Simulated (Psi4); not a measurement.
SiF₃: single-point calculation

- system: SiF₃, multiplicity 2
- method: TPSSh/cc-pVTZ, UKS (Psi4 1.11)

The geometry comes from this level: GFN2-xTB.

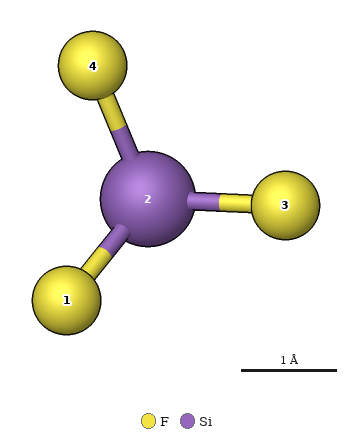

Figure 1. The structure as given in the input (ball-and-stick view, seen on its broad side; atoms are numbered from 1 in the order of the input).

The input (f3si.inp)
```
memory 1600 MB

molecule mol {
  0 2
  F      0.787890    -0.508980     1.119030
  Si    -0.325240     0.244050     0.268860
  F     -0.962750    -0.889100    -0.646850
  F      0.500100     1.154030    -0.741040
  symmetry c1
}

set basis cc-pVTZ
set reference uks
set scf_type df
set guess huckel

energy('tpssh')
```

Run on 1 thread of Intel Xeon (Granite Rapids), 16 GiB of memory available, shared host.

Command:
```bash
psi4 -i f3si.inp -o f3si.out -n 1
```

The program's output
```
Psi4 1.11 release

   => Loading Basis Set <=

    Name: CC-PVTZ
    Role: ORBITAL
    Keyword: BASIS

         ---------------------------------------------------------
                                   SCF
                              UKS Reference
                        1 Threads,   1525 MiB Core
         ---------------------------------------------------------

  ==> Geometry <==

    Molecular point group: c1
    Full point group: C1

    Geometry (in Angstrom), charge = 0, multiplicity = 2:

       Center              X                  Y                   Z               Mass
    ------------   -----------------  -----------------  -----------------  -----------------
         F            0.822256264968    -0.534767378445     1.090621089659    18.998403162730
         SI          -0.290873735032     0.218262621555     0.240451089659    27.976926534650
         F           -0.928383735032    -0.914887378445    -0.675258910341    18.998403162730
         F            0.534466264968     1.128242621555    -0.769448910341    18.998403162730

  Running in c1 symmetry.

  Rotational constants: A =      0.24846  B =      0.24765  C =      0.14041 [cm^-1]
  Rotational constants: A =   7448.64041  B =   7424.37829  C =   4209.25328 [MHz]
  Nuclear repulsion =  176.933542927181890

  Charge       = 0
  Multiplicity = 2
  Electrons    = 41
  Nalpha       = 21
  Nbeta        = 20

  ==> Algorithm <==

  SCF Algorithm Type is DF.
  DIIS enabled.
  MOM disabled.
  Fractional occupation disabled.
  Guess Type is HUCKEL.
  Energy threshold   = 1.00e-06
  Density threshold  = 1.00e-06
  Integral threshold = 1.00e-12

  ==> Primary Basis <==

  Basis Set: CC-PVTZ
    Blend: CC-PVTZ
    Number of shells: 42
    Number of basis functions: 124
    Number of Cartesian functions: 144
    Spherical Harmonics?: true
    Max angular momentum: 3

  ==> DFT Potential <==

   => LibXC <=

    Version 7.1.2

   => Composite Functional: TPSSH <=

    TPSSh Hyb-GGA Exchange-Correlation Functional

    Deriv               =              1
    GGA                 =           TRUE
    Meta                =           TRUE

    Exchange Hybrid     =           TRUE
    MP2 Hybrid          =          FALSE

   => Exchange Functionals <=

    0.9000   Tao, Perdew, Staroverov & Scuseria

   => Exact (HF) Exchange <=

    0.1000               HF

   => Correlation Functionals <=

    1.0000   Tao, Perdew, Staroverov & Scuseria

   => LibXC Density Thresholds  <==

    XC_HYB_MGGA_XC_TPSSH:  1.00E-15

   => Molecular Quadrature <=

    Radial Scheme          =       TREUTLER
    Pruning Scheme         =           NONE
    Nuclear Scheme         =       TREUTLER

    Blocking Scheme        =         OCTREE
    BS radius alpha        =              1
    Pruning alpha          =              1
    Radial Points          =             75
    Spherical Points       =            302
    Total Points           =          87313
    Total Blocks           =            712
    Max Points             =            256
    Max Functions          =            124
    Weights Tolerance      =       1.00E-15

   => Loading Basis Set <=

    Name: (CC-PVTZ AUX)
    Role: JKFIT
    Keyword: DF_BASIS_SCF

  ==> Integral Setup <==

  DFHelper Memory: AOs need 0.044 GiB; user supplied 0.524 GiB.
  SCF_SUBTYPE=INCORE selected. In-core MEM_DF algorithm will be used.
  Using in-core AOs.

  ==> MemDFJK: Density-Fitted J/K Matrices <==

    J tasked:                   Yes
    K tasked:                   Yes
    wK tasked:                   No
    Memory [MiB]:               536
    Algorithm:                 Core
    Schwarz Cutoff:           1E-12
    Mask sparsity (%):       2.3543
    Fitting Condition:        1E-10

   => Auxiliary Basis Set <=

  Basis Set: (CC-PVTZ AUX)
    Blend: CC-PVTZ-JKFIT
    Number of shells: 112
    Number of basis functions: 358
    Number of Cartesian functions: 433
    Spherical Harmonics?: true
    Max angular momentum: 4

  Cached 100.0% of DFT collocation blocks in 0.594 [GiB].

  Minimum eigenvalue in the overlap matrix is 4.0290895048E-03.
  Reciprocal condition number of the overlap matrix is 1.0074130899E-03.
    Using symmetric orthogonalization.

  ==> Pre-Iterations <==

   -------------------------------------------------------
    Irrep   Nso     Nmo     Nalpha   Nbeta   Ndocc  Nsocc
   -------------------------------------------------------
     A        124     124      21      20      20       1
   -------------------------------------------------------
    Total     124     124      21      20      20       1
   -------------------------------------------------------

  ==> Iterations <==

                           Total Energy        Delta E     RMS |[F,P]|

   @DF-UKS iter   1:  -588.67374377216265   -5.88674e+02   1.29265e-02 ADIIS/DIIS
   @DF-UKS iter   2:  -588.92187194801454   -2.48128e-01   8.58504e-03 ADIIS/DIIS
   @DF-UKS iter   3:  -589.13791655392299   -2.16045e-01   5.83613e-03 ADIIS/DIIS
   @DF-UKS iter   4:  -589.28263874817469   -1.44722e-01   9.66031e-04 ADIIS/DIIS
   @DF-UKS iter   5:  -589.28645500556945   -3.81626e-03   4.60107e-05 DIIS
   @DF-UKS iter   6:  -589.28647326623923   -1.82607e-05   1.09538e-05 DIIS
   @DF-UKS iter   7:  -589.28647402044840   -7.54209e-07   3.04854e-06 DIIS
   @DF-UKS iter   8:  -589.28647405671438   -3.62660e-08   2.63910e-06 DIIS
   @DF-UKS iter   9:  -589.28647408620759   -2.94932e-08   7.96645e-07 DIIS
  Energy and wave function converged.

  ==> Post-Iterations <==

   Electrons on quadrature grid:
      Nalpha   =   20.9999921780 ; deviation = -7.822e-06
      Nbeta    =   19.9999920276 ; deviation = -7.972e-06
      Ntotal   =   40.9999842056 ; deviation = -1.579e-05

   @Spin Contamination Metric:   1.176611046E-03
   @S^2 Expected:                7.500000000E-01
   @S^2 Observed:                7.511766110E-01
   @S   Expected:                5.000000000E-01
   @S   Observed:                5.000000000E-01

    Orbital Energies [Eh]
    ---------------------

    Alpha Occupied:

       1A    -66.118647     2A    -24.620699     3A    -24.620537
       4A    -24.620436     5A     -5.326414     6A     -3.675205
       7A     -3.674284     8A     -3.674273     9A     -1.212656
      10A     -1.184725    11A     -1.184498    12A     -0.574215
      13A     -0.500854    14A     -0.500682    15A     -0.474984
      16A     -0.447304    17A     -0.447221    18A     -0.419850
      19A     -0.419642    20A     -0.404107    21A     -0.278039

    Alpha Virtual:

      22A      0.008903    23A      0.009320    24A      0.086046
      25A      0.167286    26A      0.234514    27A      0.234653
      28A      0.255936    29A      0.310480    30A      0.310856
      31A      0.314170    32A      0.419544    33A      0.419940
      34A      0.674916    35A      0.713277    36A      0.713376
      37A      0.789486    38A      0.789733    39A      0.831237
      40A      0.845976    41A      0.861354    42A      0.861699
      43A      0.884936    44A      0.974341    45A      0.974549
      46A      1.013415    47A      1.013423    48A      1.018082
      49A      1.083719    50A      1.101075    51A      1.101655
      52A      1.288864    53A      1.324779    54A      1.325651
      55A      1.551828    56A      1.552699    57A      1.637235
      58A      1.921792    59A      1.921968    60A      1.922191
      61A      1.955872    62A      2.037254    63A      2.037368
      64A      2.182177    65A      2.414117    66A      2.415802
      67A      2.487060    68A      2.500252    69A      2.501248
      70A      2.503704    71A      2.577178    72A      2.650630
      73A      2.653403    74A      2.829247    75A      2.829358
      76A      3.524786    77A      4.595095    78A      4.595373
      79A      4.617502    80A      4.623528    81A      4.623609
      82A      4.634833    83A      5.141507    84A      5.149098
      85A      5.149470    86A      6.839299    87A      6.851013
      88A      6.851146    89A      6.866379    90A      6.866622
      91A      6.877274    92A      6.877611    93A      6.878518
      94A      6.888729    95A      6.890079    96A      6.890332
      97A      6.902192    98A      6.902496    99A      6.902860
     100A      6.930989   101A      6.931237   102A      6.945797
     103A      6.954019   104A      6.954216   105A      6.985000
     106A      6.985275   107A      8.224165   108A      8.224439
     109A      8.233576   110A      8.281029   111A      8.281344
     112A      8.365897   113A      8.528673   114A      8.529968
     115A      8.553896   116A      8.558630   117A      8.658308
     118A      8.659606   119A      8.667183   120A      8.749924
     121A      8.751242   122A     10.903660   123A     10.905507
     124A     10.947468

    Beta Occupied:

       1A    -66.115259     2A    -24.618024     3A    -24.617867
       4A    -24.617768     5A     -5.321869     6A     -3.671293
       7A     -3.671284     8A     -3.666806     9A     -1.206957
      10A     -1.178962    11A     -1.178742    12A     -0.562066
      13A     -0.493163    14A     -0.493000    15A     -0.462888
      16A     -0.442214    17A     -0.442136    18A     -0.416389
      19A     -0.416180    20A     -0.402521

    Beta Virtual:

      21A     -0.165736    22A      0.042455    23A      0.042824
      24A      0.090906    25A      0.199128    26A      0.251777
      27A      0.251917    28A      0.260357    29A      0.326385
      30A      0.326797    31A      0.330170    32A      0.430566
      33A      0.430939    34A      0.679797    35A      0.721621
      36A      0.721697    37A      0.797638    38A      0.797909
      39A      0.832009    40A      0.854357    41A      0.867704
      42A      0.868069    43A      0.908254    44A      0.979847
      45A      0.980045    46A      1.021798    47A      1.032064
      48A      1.032109    49A      1.090288    50A      1.129484
      51A      1.130080    52A      1.301590    53A      1.337648
      54A      1.338465    55A      1.557445    56A      1.558332
      57A      1.646620    58A      1.923042    59A      1.924192
      60A      1.924407    61A      1.966732    62A      2.044919
      63A      2.045040    64A      2.183930    65A      2.422499
      66A      2.424193    67A      2.495810    68A      2.507153
      69A      2.508121    70A      2.510277    71A      2.583061
      72A      2.654150    73A      2.656921    74A      2.835118
      75A      2.835228    76A      3.527950    77A      4.601116
      78A      4.601382    79A      4.620241    80A      4.626752
      81A      4.626827    82A      4.639765    83A      5.150557
      84A      5.156509    85A      5.156873    86A      6.842843
      87A      6.855885    88A      6.856001    89A      6.870468
      90A      6.870710    91A      6.880969    92A      6.881387
      93A      6.881676    94A      6.892871    95A      6.894632
      96A      6.894915    97A      6.906828    98A      6.907724
      99A      6.908027   100A      6.936102   101A      6.937427
     102A      6.951505   103A      6.958283   104A      6.958475
     105A      6.990205   106A      6.990457   107A      8.229090
     108A      8.229358   109A      8.236593   110A      8.287551
     111A      8.287847   112A      8.370335   113A      8.537299
     114A      8.538599   115A      8.561342   116A      8.567287
     117A      8.663965   118A      8.665283   119A      8.678010
     120A      8.758668   121A      8.759967   122A     10.907836
     123A     10.909680   124A     10.951745

    Final Occupation by Irrep:
              A
    DOCC [    20 ]
    SOCC [     1 ]
    NA   [    21 ]
    NB   [    20 ]

  @DF-UKS Final Energy:  -589.28647408620759

   => Energetics <=

    Nuclear Repulsion Energy =            176.9335429271818896
    One-Electron Energy =               -1171.7401833596777578
    Two-Electron Energy =                 452.9174672480247068
    DFT Exchange-Correlation Energy =     -47.3973009017363296
    Empirical Dispersion Energy =           0.0000000000000000
    VV10 Nonlocal Energy =                  0.0000000000000000
    Total Energy =                       -589.2864740862075905

  UHF NO Occupations:
  HONO-2 :   19  A 1.9999106
  HONO-1 :   20  A 1.9996473
  HONO-0 :   21  A 1.0000000
  LUNO+0 :   22  A 0.0003527
  LUNO+1 :   23  A 0.0000894
  LUNO+2 :   24  A 0.0000888
  LUNO+3 :   25  A 0.0000227

Computation Completed

Properties will be evaluated at   0.000000,   0.000000,   0.000000 [a0]

Properties computed using the SCF density matrix

 Multipole Moments:

 ------------------------------------------------------------------------------------
     Multipole            Electronic (a.u.)      Nuclear  (a.u.)        Total (a.u.)
 ------------------------------------------------------------------------------------

 L = 1.  Multiply by 2.5417464519 to convert [e a0] to [Debye]
 Dipole X            :         -0.0075083           -0.4104166           -0.4179250
 Dipole Y            :          0.0039693            0.3079639            0.3119332
 Dipole Z            :          0.0052759            0.3392714            0.3445472
 Magnitude           :                                                    0.6250411

 ------------------------------------------------------------------------------------

	total time  =          8 seconds =       0.13 minutes

    Psi4 run time: 0:00:08.63
```

Summary

- outcome: converged
- total energy: −589.286474 hartree
- basis functions: 124
- ⟨S²⟩: 0.751
- dipole moment: 1.59 D
- wall time: 9.6 s
- peak memory: 0.95 GiB
